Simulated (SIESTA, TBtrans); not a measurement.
# Transport through 3 atomic layers of Ge(001) between NiSi2(001) leads (relaxed at zero bias, lead layers held), part 3 of 3

Which level of theory is enough for the transmission of 3 atomic layers of Ge(001) between NiSi2(001) leads (relaxed at zero bias, lead layers held)? The current runs along the third cell vector; the first and last atoms are layers of the leads.

SIESTA 5.4.2 and TBtrans 5.4.2; PBE, numerical atomic orbitals (DZP), PseudoDojo norm-conserving files converted to PSML; other levels are named step by step (the session's first sound run).

So far, conductance (G₀): step 5 (transmission at zero bias, case PBE, DZP, periodic) 0.391. Also open channels of the lead: step 5 0.984.

## (6) Self-consistent junction, 0 V, case basis SZP

This step: PBE, numerical atomic orbitals (SZP), PseudoDojo norm-conserving files converted to PSML; periodic run of the junction (SIESTA 5.4.2).

Changed here: basis SZP. A smaller basis is cheaper as a rule and a larger one more complete; the conductance shows what that is worth. The electrode was run again at this level first.

File DEV.fdf:

```
SystemLabel DEV
NumberOfAtoms 41
NumberOfSpecies 3
%block ChemicalSpeciesLabel
  1 28 Ni
  2 14 Si
  3 32 Ge
%endblock ChemicalSpeciesLabel
LatticeConstant 1.0 Ang
%block LatticeVectors
  3.846661 0.000000 0.000000
  0.000000 3.846661 0.000000
  0.000000 0.000000 38.584000
%endblock LatticeVectors
AtomicCoordinatesFormat Ang
%block AtomicCoordinatesAndAtomicSpecies
  0.000000 0.000000 0.680000 1
  1.923330 0.000000 2.040000 2
  0.000000 1.923330 2.040000 2
  1.923330 1.923330 3.400000 1
  1.923330 0.000000 4.760000 2
  0.000000 1.923330 4.760000 2
  0.000000 0.000000 6.120000 1
  1.923330 0.000000 7.480000 2
  0.000000 1.923330 7.480000 2
  1.923330 1.923330 8.840000 1
  1.923330 0.000000 10.200000 2
  0.000000 1.923330 10.200000 2
  -0.000002 -0.000002 11.482782 1
  1.923330 -0.000002 12.769341 2
  -0.000002 1.923333 12.784280 2
  1.923329 1.923328 14.074036 1
  1.923333 -0.000001 15.301713 2
  -0.000001 1.923334 15.438019 2
  0.000018 0.000015 17.018815 3
  1.923345 -0.000063 18.610722 3
  1.923171 1.923265 20.205251 3
  1.923338 -0.000027 21.938548 2
  -0.000112 1.923332 21.798682 2
  0.000009 0.000002 23.172951 1
  1.923331 0.000002 24.500791 2
  0.000006 1.923331 24.487697 2
  1.923332 1.923331 25.803086 1
  1.923332 0.000000 27.102020 2
  -0.000001 1.923331 27.106670 2
  0.000000 0.000000 28.384000 1
  1.923330 0.000000 29.744000 2
  0.000000 1.923330 29.744000 2
  1.923330 1.923330 31.104000 1
  1.923330 0.000000 32.464000 2
  0.000000 1.923330 32.464000 2
  0.000000 0.000000 33.824000 1
  1.923330 0.000000 35.184000 2
  0.000000 1.923330 35.184000 2
  1.923330 1.923330 36.544000 1
  1.923330 0.000000 37.904000 2
  0.000000 1.923330 37.904000 2
%endblock AtomicCoordinatesAndAtomicSpecies
XC.Functional GGA
XC.Authors PBE
PAO.BasisSize SZP
PAO.EnergyShift 0.01 Ry
PAO.SplitNorm 0.15
Mesh.Cutoff 300 Ry
ElectronicTemperature 300 K
Spin non-polarized
MaxSCFIterations 200
SCF.MustConverge true
SCF.DM.Tolerance 0.0001
SCF.H.Tolerance 0.001 eV
SCF.Mixer.Method Pulay
SCF.Mixer.Weight 0.05
SCF.Mixer.History 10
WriteMullikenPop 1
%block kgrid.MonkhorstPack
  8 0 0 0.0
  0 8 0 0.0
  0 0 2 0.0
%endblock kgrid.MonkhorstPack
%block TS.Elecs
  Left
  Right
%endblock TS.Elecs
%block TS.Elec.Left
  HS ELEC.TSHS
  DM-init bulk
  chemical-potential Left
  semi-inf-direction -A3
  electrode-position 1
  bulk true
  Eta 0.0001 eV
  Out-of-core true
  tbt.Out-of-core false
%endblock TS.Elec.Left
%block TS.Elec.Right
  HS ELEC.TSHS
  DM-init bulk
  chemical-potential Right
  semi-inf-direction +A3
  electrode-position end -1
  bulk true
  Eta 0.0001 eV
  Out-of-core true
  tbt.Out-of-core false
%endblock TS.Elec.Right
%block TS.ChemPots
  Left
  Right
%endblock TS.ChemPots
%block TS.ChemPot.Left
  mu V/2
  contour.eq
    begin
      C-Left
      T-Left
    end
%endblock TS.ChemPot.Left
%block TS.Contour.C-Left
  part circle
  from -130.0 eV + V/2 to -10 kT + V/2
  points 40
  method g-legendre
%endblock TS.Contour.C-Left
%block TS.Contour.T-Left
  part tail
  from prev to inf
  points 10
  method g-fermi
%endblock TS.Contour.T-Left
%block TS.ChemPot.Right
  mu -V/2
  contour.eq
    begin
      C-Right
      T-Right
    end
%endblock TS.ChemPot.Right
%block TS.Contour.C-Right
  part circle
  from -130.0 eV - V/2 to -10 kT - V/2
  points 40
  method g-legendre
%endblock TS.Contour.C-Right
%block TS.Contour.T-Right
  part tail
  from prev to inf
  points 10
  method g-fermi
%endblock TS.Contour.T-Right
TS.Elecs.Neglect.Principal true
TS.Contours.Eq.Pole 2.5 eV
%block TS.Contours.nEq
  neq
%endblock TS.Contours.nEq
%block TS.Contour.nEq.neq
  part line
  from -|V|/2 - 5 kT to |V|/2 + 5 kT
  delta 0.02 eV
  method mid-rule
%endblock TS.Contour.nEq.neq
Diag.ParallelOverK true
SaveElectrostaticPotential true
DM.UseSaveDM true
SolutionMethod diagon
TS.HS.Save true
```

Run with:

```sh
$ OMP_NUM_THREADS=1 mpirun -n 4 siesta DEV.fdf > szp.scf0.out
```

What it wrote:

```text
[...]
initatomlists: Number of atoms, orbitals, and projectors:     41   432   738
siesta: k-grid: Number of k-points = 77
Attempting to read DM from file... Failed...
InitMesh: MESH = 48 x 48 x 432 = 995328
[...]
iscf     Eharris(eV)        E_KS(eV)     FreeEng(eV)     dDmax    Ef(eV) dHmax(eV)
[...]
scf:   23   -65052.681466   -65052.681466   -65052.711346  0.000050 -3.609791  0.004037
   scf:   24   -65052.681487   -65052.681477   -65052.711349  0.000123 -3.609721  0.006631
   scf:   25   -65052.681473   -65052.681476   -65052.711350  0.000080 -3.609821  0.001565
   scf:   26   -65052.681476   -65052.681476   -65052.711350  0.000020 -3.609838  0.000855
[...]
SCF Convergence by DM+H criterion
max |DM_out - DM_in|         :     0.0000196874
max |H_out - H_in|      (eV) :     0.0008552098
SCF cycle converged after 26 iterations
siesta:         Total =  -65052.681476
siesta:         Fermi =      -3.609838
Job completed
```

Wall time 7.2 min (4 MPI ranks of Intel Xeon Platinum 8259CL at 2.50GHz (Skylake/Cascade Lake), shared host); peak memory 1.6 GiB.

This step gave:

```yaml
free_energy: -65052.7113 eV
fermi_energy: -3.610 eV
orbitals: 432
lead_step: -0.06568 eV
```

Counted from each run's Fermi level, the end layer's on-site energies lie 0.066 eV from those of the bulk electrode, a step that scatters a little. The largest force on an atom between the electrode layers is 0.65 eV/Å.

## (7) T(E) at 0 V, case basis SZP

This step: PBE, numerical atomic orbitals (SZP), PseudoDojo norm-conserving files converted to PSML; Hamiltonian of the periodic cell between leads' self-energies (TBtrans 5.4.2).

File TBT.fdf:

```
TS.Voltage 0 eV
TBT.HS DEV.TSHS
%block TBT.k
  14 0 0 0.0
  0 14 0 0.0
  0 0 1 0.0
%endblock TBT.k
%block TBT.Contour.line
  from -1.02 eV to 1.02 eV
  delta 0.04 eV
  method mid-rule
%endblock TBT.Contour.line
TBT.T.Bulk true
TBT.DOS.Gf true
TBT.T.Eig 0
TBT.Elecs.Eta 0.0001 eV
%include DEV.fdf
```

Run with:

```sh
$ OMP_NUM_THREADS=1 mpirun -n 4 tbtrans TBT.fdf > szp.tbt0.out
```

What it wrote:

```text
[set-up: chosen lines alone; mixer, timer, moment and ruler lines and repeats of a warning are left out throughout]
                           *  WELCOME TO TBtrans  *
reinit: Reading from file TBT.fdf
reinit: System Label: DEV
tbt: Number of transport k-points = 100
tbt: Electronic temperature (reference)             =  300.0000 K
tbt: No applied bias
tbt:           >> Electrodes <<
tbt: >> Left
tbt:   Chemical shift                               =    0.000000 eV
tbt:   Electronic temperature                       =  300.000000 K
[...]
tbt:   Electronic temperature                       =  300.000000 K
tbt:   Electrode self-energy imaginary Eta          =  0.1000E-03 eV
ts:              >> TBtrans contour <<
 Left principal cell is perfect!
 Right principal cell is perfect!
Region (17): [A]-device
  [ 13 -- 29 ]
  [ 1 -- 12 ]
  [ 13 -- 19 ]
  [ 30 -- 41 ]
  [ 22 -- 29 ]
Region (3): [TRI] device region
tbt: [memory] sum of electrode and sparse: 16.557 MB
tbt: Estimated file size of DEV.TBT.nc: 8.472 MB
[...]
Currents (ensure entire Fermi function window):
Left -> Right, V [V] / I [A]:  0.00000     V /  0.00000     A
Left -> Right, V [V] / P [W]:  0.00000     V /  0.00000     W
```

Run time: 5.2 min. Hardware: 4 MPI ranks; peak memory 0.26 GiB.

This step gave:

* transmission at the Fermi level: 0.3400
* open channels of the lead: 1.025
* conductance: 0.3458 G₀
* conductance per area: 1.81e14 S/m²

One spin. Transmission against energy, zero at the Fermi level:

```tsv
energy (eV)	transmission
-1.000	0.448
-0.880	0.481
-0.760	0.405
-0.640	0.409
-0.520	0.336
-0.400	0.298
-0.280	0.216
-0.160	0.339
-0.040	0.324
0.000	0.340
0.040	0.368
0.160	0.461
0.280	0.475
0.400	0.490
0.520	0.500
0.640	0.519
0.760	0.547
0.880	0.741
0.960	0.824
1.000	0.787
```

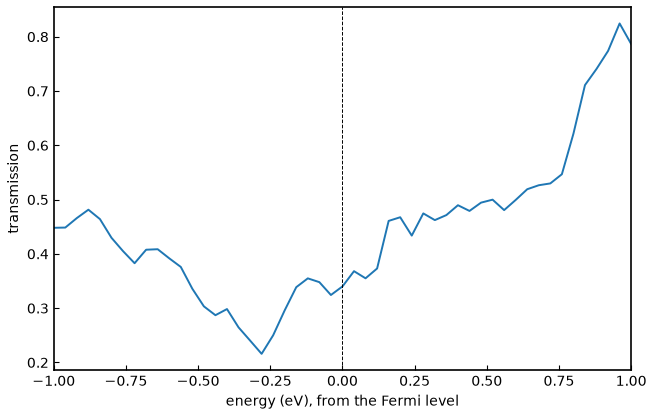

Transmission against energy.

The conductance is 0.346 G0, 11 % under that of the case PBE, DZP, periodic. Per area that is a resistance of 0.00552 Ω µm², or 3.62 fΩ m² once the contact resistance of the lead's 1.003 channels (thermal mean) is taken off.

## (8) Levels compared

This step: transmission of one junction over levels of basis, functional and code, with cost (SIESTA post-processed).

The levels are set side by side. They share one geometry, unless a row names other leads, so they differ by the settings that each row names.

Times from shared hosts. Ladder, by row:

```tsv
level	program	T at E_F, sum over listed spins	conductance (G0)	r.m.s. of T(E) from the first row	core-minutes, all zero-bias steps
PBE, DZP, periodic	TBtrans	0.4038	0.3907	0	131.2
basis SZP	TBtrans	0.34	0.3458	0.03759	54.29
```

1e-10 stands for smaller values and for energies where a level's lead has no channel. The transmission by energy, zero at the Fermi level:

```tsv
energy (eV)	PBE, DZP, periodic	basis SZP
-1.000	0.454	0.448
-0.880	0.483	0.481
-0.840	0.489	0.464
-0.800	0.447	0.430
-0.600	0.413	0.392
-0.400	0.282	0.298
-0.200	0.311	0.296
0.000	0.404	0.340
0.160	0.506	0.461
0.200	0.489	0.467
0.400	0.535	0.490
0.600	0.550	0.499
0.800	0.697	0.621
0.960	0.833	0.824
1.000	0.759	0.787
```

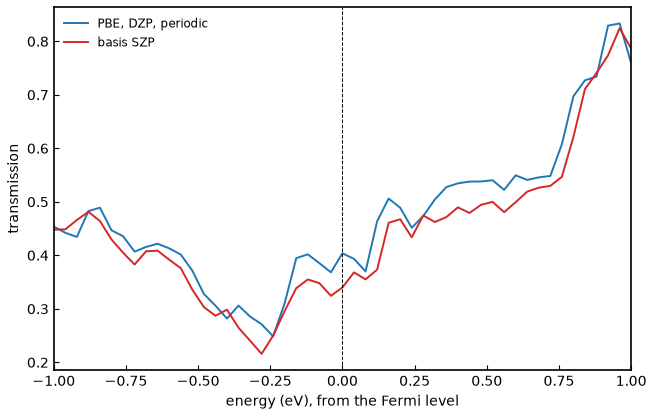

Transmission against energy.

## (9) Summary of results

```yaml
conductance_pbe_dzp_periodic: 0.391 G₀
conductance_basis_szp: 0.346 G₀
largest_force_component_left_on_a_free_atom_in_the_relaxation_shown_at_its_settings: 0.0639 eV/Å
```

**Reading.** The conductance is 0.391 G0 by PBE, DZP, periodic and spans 0.346 (basis SZP) to 0.391 G0 (PBE, DZP, periodic) over the 2 levels of the ladder counted here; side tests aren't counted. So the choice hardly matters here. In the case PBE, DZP, periodic the junction passes 39 % of what the lead's channels allow. Among rungs that give a conductance the cost spans 54 to 131 core-minutes on shared hosts, where costs within about 30 % count as alike and the number of cycles enters too; no other level comes within 10 % of the conductance by PBE, DZP, periodic. The transverse mesh and the energy step were not refined, so the conductance is not shown to be converged. The film is strained to the lead's lattice, with one termination and registry. Of the session's 8 records, 1 is not shown: repeated electrode runs and relaxations, cycles of the same form as earlier ones, some side tests of settings, or summaries that rest on unsound runs.

[Logs are printed without paths, hosts, clocks, repeated set-up lines and the standing remarks that a program may print on its own settings, such as how far it seeks lower states.]

[Hosts, paths, dates, database ids (printed as entryN), source tags and the programs' standing remarks are cut or masked in the printed files.]

[The hand estimate by Mott's formula is printed only where it lies within 25 % of the full integral.]
